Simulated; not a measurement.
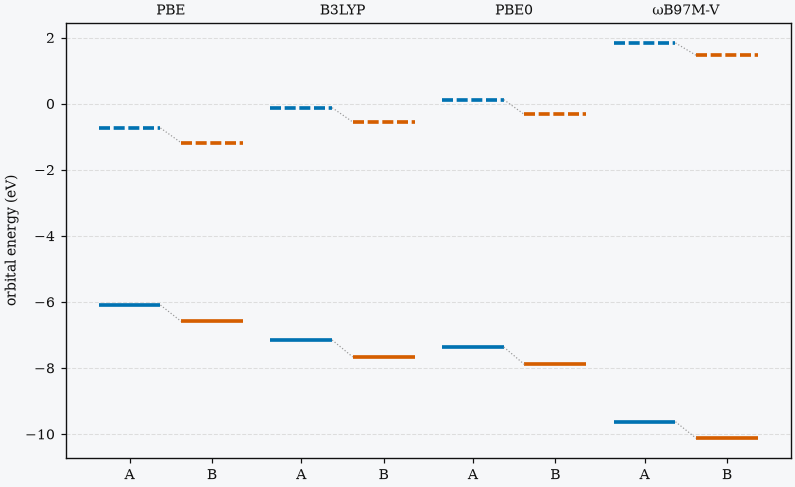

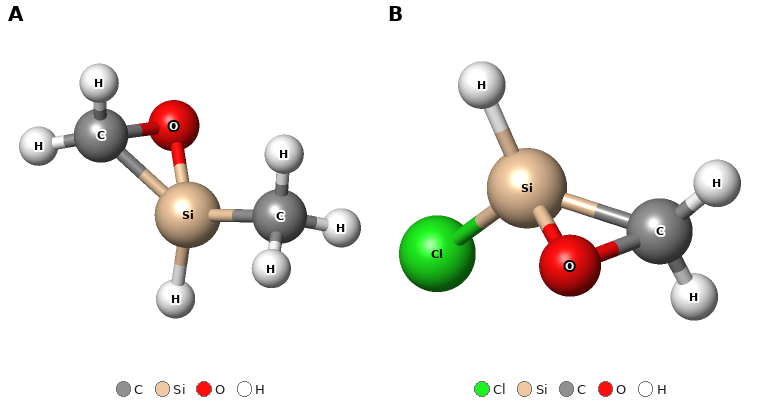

One change: A, C₂H₆OSi (SMILES C[Si@H]1CO1), becomes B, CH₃ClOSi (SMILES Cl[Si@@H]1CO1). CH₃ on Si is replaced by Cl. HOMO (solid) and LUMO (dashed) computed in def2-TZVPP at PBE0-D4/def2-TZVP geometries, both minima by their frequencies, gas phase. Empty levels above zero depend strongly on the basis.

> What does the change do to HOMO and LUMO?

PBE: the HOMO falls by 0.49 eV, the LUMO falls by 0.44 eV, and the separation goes from 5.36 to 5.41 eV. B3LYP: the HOMO falls by 0.51 eV, the LUMO falls by 0.43 eV, and the separation goes from 7.03 to 7.11 eV. PBE0: the HOMO falls by 0.53 eV, the LUMO falls by 0.45 eV, and the separation goes from 7.49 to 7.57 eV. ωB97M-V: the HOMO falls by 0.50 eV, the LUMO falls by 0.38 eV, and the separation goes from 11.47 to 11.59 eV.

> Do the functionals agree on the effect?

They agree on the direction for both levels; the HOMO shift lies between −0.53 and −0.49 eV and the LUMO shift between −0.45 and −0.38 eV, while the separations themselves differ by up to 6.2 eV between functionals.
